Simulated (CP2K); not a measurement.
**AlCl3 (aluminium trichloride (monomer)) at PM3**

Aim: the vertical singlet–triplet gap of AlCl3 (aluminium trichloride (monomer)) at PM3, from 2 runs. Input form: an ASE script.

The calculation is run with CP2K 2026.2.

2 further runs of the same task are left out: 1 that didn't finish, 1 set aside as unsound or not needed.

### Step 1. The structure to begin with

The species is AlCl3 (4 atoms), meant as a singlet with charge 0. SMILES: `[Cl][Al]([Cl])[Cl]`. The shape comes from GFN2-xTB, which is rough for such elements, and wasn't checked as a minimum.

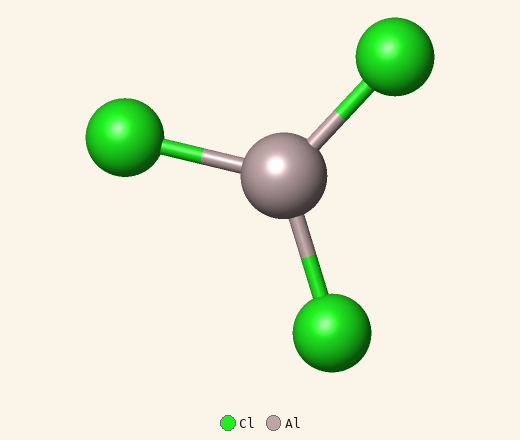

Viewed from a chosen angle; chlorine green, aluminium light grey.

### Step 2. Energy and gradient at PM3

File molecule.xyz:

```xyz
4

Cl    -1.119420    -0.106450     1.690130
Al     0.000870     0.000010     0.000110
Cl     1.690350    -1.111440    -0.170720
Cl    -0.571800     1.217890    -1.519520
```

File job.py:

```python
import numpy as np
from ase.io import read
from ase.calculators.cp2k import CP2K

atoms = read("molecule.xyz")
atoms.set_cell([10.8, 10.3, 11.2])
atoms.center()
inp = """
&FORCE_EVAL
  METHOD QUICKSTEP
  &DFT
    &QS
      METHOD PM3
      EPS_DEFAULT 1.0E-10
      &SE
        &COULOMB
          CUTOFF [angstrom] 50
          RC_RANGE [angstrom] 0
        &END COULOMB
        &EXCHANGE
          CUTOFF [angstrom] 50
          RC_RANGE [angstrom] 0
        &END EXCHANGE
      &END SE
    &END QS
    &POISSON
      PERIODIC NONE
      POISSON_SOLVER ANALYTIC
    &END POISSON
    # self-consistent field
    &SCF
      SCF_GUESS ATOMIC
      EPS_SCF 1.0E-06
      MAX_SCF 80
      ADDED_MOS 2
      &DIAGONALIZATION
        ALGORITHM STANDARD
      &END DIAGONALIZATION
      &MIXING
        METHOD DIRECT_P_MIXING
        ALPHA 0.4
      &END MIXING
    &END SCF
    &PRINT
      &MOMENTS
        PERIODIC F
        REFERENCE COM
        MAX_MOMENT 1
      &END MOMENTS
      &MO ON
        ENERGIES T
        OCCUPATION_NUMBERS T
        NDIGITS 6
        &EACH
          QS_SCF 0
        &END EACH
        ADD_LAST NUMERIC
      &END MO
      &HIRSHFELD OFF
      &END HIRSHFELD
    &END PRINT
  &END DFT
  # atoms, cell and kinds
  &SUBSYS
  &END SUBSYS
&END FORCE_EVAL
"""
cp2k = CP2K(command="cp2k.psmp -s", label="molecule", inp=inp, basis_set=None, basis_set_file=None, potential_file=None, pseudo_potential=None, xc=None, cutoff=None, max_scf=None, charge=None, uks=False,
            force_eval_method=None, print_level="LOW", poisson_solver=None, stress_tensor=False)
atoms.calc = cp2k
e = atoms.get_potential_energy()
f = atoms.get_forces()
print(f"energy = {e:.6f} eV")
print("forces (eV/angstrom):")
for s, v in zip(atoms.get_chemical_symbols(), f):
    print(f"{s:2s} {v[0]:10.5f} {v[1]:10.5f} {v[2]:10.5f}")
```

On the command line:

```bash
$ OMP_NUM_THREADS=1 python job.py
```

Output:

```text
energy = -1004.912847 eV
forces (eV/angstrom):
Cl    0.25812    0.02405   -0.38738
Al   -0.00322   -0.00024    0.00020
Cl   -0.38678    0.25477    0.03962
Cl    0.13188   -0.27859    0.34756
```

molecule.out:

```text
CP2K| version string:                                       CP2K version 2026.2
 CP2K| Input file name                                              molecule.inp

[... 19 lines left out ...]
 *** WARNING in qs_kind_types.F:2264 :: Information provided in the input ***
[... 75 lines left out ...]
  *** SCF run converged in    17 steps ***
[... 9 lines left out ...]
  Heat of formation [kcal/mol]:                              -120.94917573096960
[... 14 lines left out ...]
 SE_DIPOLE| Moment [a.u.]          -0.00313371       0.00018748       0.00022087
[... 1 line left out ...]
 SE_DIPOLE| Derivative [a.u.]       0.00000000       0.00000000       0.00000000
[... 27 lines left out ...]
 -------------------------------------------------------------------------------
```

Wall time 0.8 s (1 thread of Arm Neoverse V1, shared host).

### Step 3. The triplet at the same level

molecule.xyz is that of step 2.

File calc.py:

```python
import numpy as np
from ase.io import read
from ase.calculators.cp2k import CP2K

atoms = read("molecule.xyz")
atoms.set_cell([10.8, 10.3, 11.2])
atoms.center()
template = """
&FORCE_EVAL
  METHOD Quickstep
  &DFT
    MULTIPLICITY 3
    LSD T
    &QS
      METHOD PM3
      EPS_DEFAULT 1.0E-10
      &SE
        &COULOMB
          CUTOFF [angstrom] 50
          RC_RANGE [angstrom] 0
        &END COULOMB
        &EXCHANGE
          CUTOFF [angstrom] 50
          RC_RANGE [angstrom] 0
        &END EXCHANGE
      &END SE
    &END QS
    &POISSON
      PERIODIC NONE
      POISSON_SOLVER ANALYTIC
    &END POISSON
    &SCF
      SCF_GUESS ATOMIC
      EPS_SCF 1.0E-06
      MAX_SCF 80
      ADDED_MOS 4
      &DIAGONALIZATION
        ALGORITHM STANDARD
      &END DIAGONALIZATION
      &MIXING
        METHOD DIRECT_P_MIXING
        ALPHA 0.4
      &END MIXING
    &END SCF
    &PRINT
      &MOMENTS
        PERIODIC F
        REFERENCE COM
        MAX_MOMENT 1
      &END MOMENTS
      &MO ON
        ENERGIES T
        OCCUPATION_NUMBERS T
        NDIGITS 6
        &EACH
          QS_SCF 0
        &END EACH
        ADD_LAST NUMERIC
      &END MO
      &HIRSHFELD OFF
      &END HIRSHFELD
    &END PRINT
  &END DFT
  &SUBSYS
  &END SUBSYS
&END FORCE_EVAL
"""
calc = CP2K(command="cp2k.psmp -s", label="qs", inp=template, basis_set=None, basis_set_file=None, potential_file=None, pseudo_potential=None, xc=None, cutoff=None, max_scf=None, charge=None, uks=False,
            force_eval_method=None, print_level="LOW", poisson_solver=None, stress_tensor=False)
atoms.calc = calc
print("E / eV:", round(atoms.get_potential_energy(), 6))
forces = atoms.get_forces()
print(np.array2string(forces, precision=5, suppress_small=True))
print("largest force / (eV/A): %.4f" % np.linalg.norm(forces, axis=1).max())
```

On the command line:

```bash
$ OMP_NUM_THREADS=1 python calc.py
```

Output:

```text
E / eV: -1001.985969
[[-0.20847 -0.02053  0.31546]
 [-0.00345  0.00239  0.00215]
 [ 0.31863 -0.20977 -0.03229]
 [-0.10672  0.2279  -0.28532]]
largest force / (eV/A): 0.3828
```

qs.out:

```text
CP2K| version string:                                       CP2K version 2026.2
 CP2K| Input file name                                                    qs.inp

[... 16 lines left out ...]
 *** WARNING in qs_kind_types.F:2264 :: Information provided in the input ***
[... 17 lines left out ...]
 *** WARNING in qs_environment.F:2210 :: More added MOs requested than     ***
[... 53 lines left out ...]
  Step     Update method      Time    Convergence         Total energy    Change
[... 75 lines left out ...]
  Total energy [eV]:                                        -1001.98596885006157
[... 28 lines left out ...]
 SE_DIPOLE| Dipole type                                             non-periodic
[... 1 line left out ...]
 SE_DIPOLE| Moment [Debye]         -0.01619649       0.00940961       0.00436307
[... 25 lines left out ...]
 dbcsr_finalize                    2295 11.2    0.006    0.006    0.018    0.018
[... 2 lines left out ...]
 -------------------------------------------------------------------------------
```

It took 0.92 s on 1 thread of Arm Neoverse V1, shared host.

### Step 4. What came out

At PM3:

| quantity | value |
| --- | --- |
| singlet: total energy | -36.92987 Eh |
| singlet: dipole moment | 0.01 D |
| singlet: HOMO energy | -11.35 eV |
| singlet: LUMO energy | -3.08 eV |
| singlet: HOMO–LUMO gap | 8.27 eV |
| singlet: heat of formation | -120.9 kcal/mol |
| triplet: total energy | -36.82231 Eh |
| triplet: dipole moment | 0.02 D |
| triplet: HOMO energy (highest over α and β) | -8.88 eV |
| triplet: LUMO energy (lowest over α and β) | -6.48 eV |
| triplet: heat of formation | -53.5 kcal/mol |
| vertical energy of the triplet above the singlet | 2.927 eV |

**Reading.** At this shape the triplet lies 2.93 eV (67 kcal/mol) above the singlet.
